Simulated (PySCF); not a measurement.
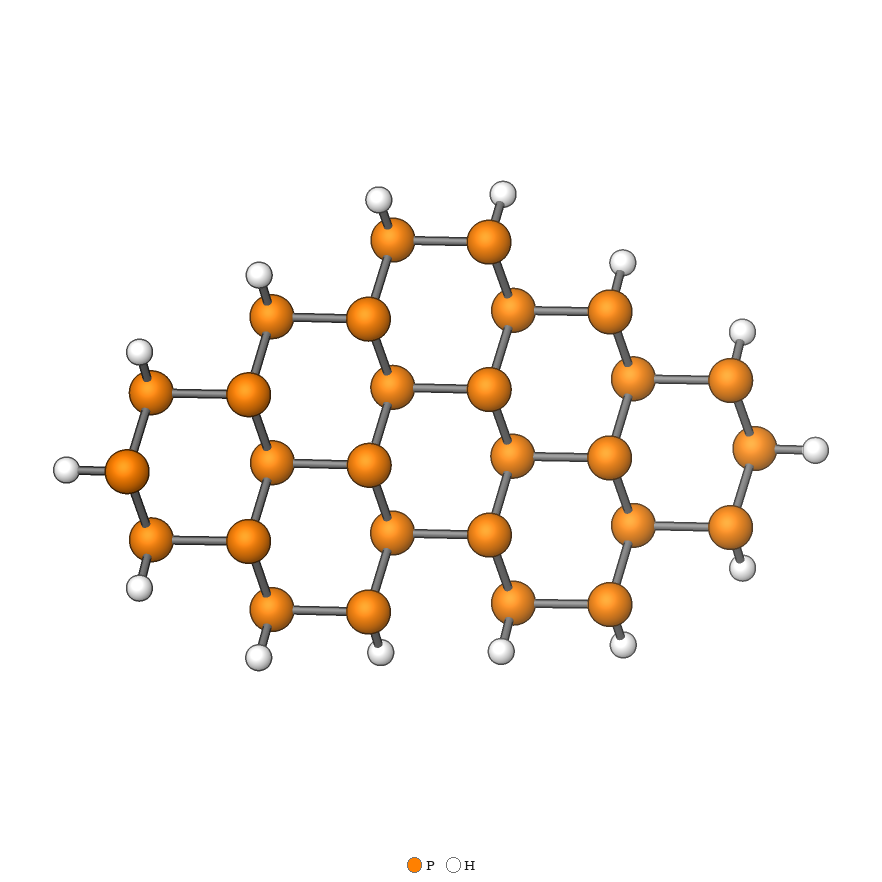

The computed structure is the end point of a GFN2-xTB optimisation. No frequency run is at hand to confirm it as a minimum. Method: KT3/pcSseg-1, gas phase (PySCF 2.14.0).

Question: Estimate the HOMO energy (Kohn–Sham orbital).

Answer: −5.51 eV.

Question: What is the dipole moment?

Answer: 0.05 D.

Question: What is the HOMO–LUMO gap?

Answer: 2.76 eV.

The geometry is semi-empirical. Around P such bond lengths and angles can be off by a tenth of an ångström or more and by several degrees, and values that hang on the shape move with them.

Timing: the KT3/pcSseg-1 NMR shielding run behind this (42 atoms in its input) took 17 s (wall time) on 8 threads of Arm Neoverse V2, with a peak memory of 2.7 GiB. The host was shared with other jobs, which can slow a run.
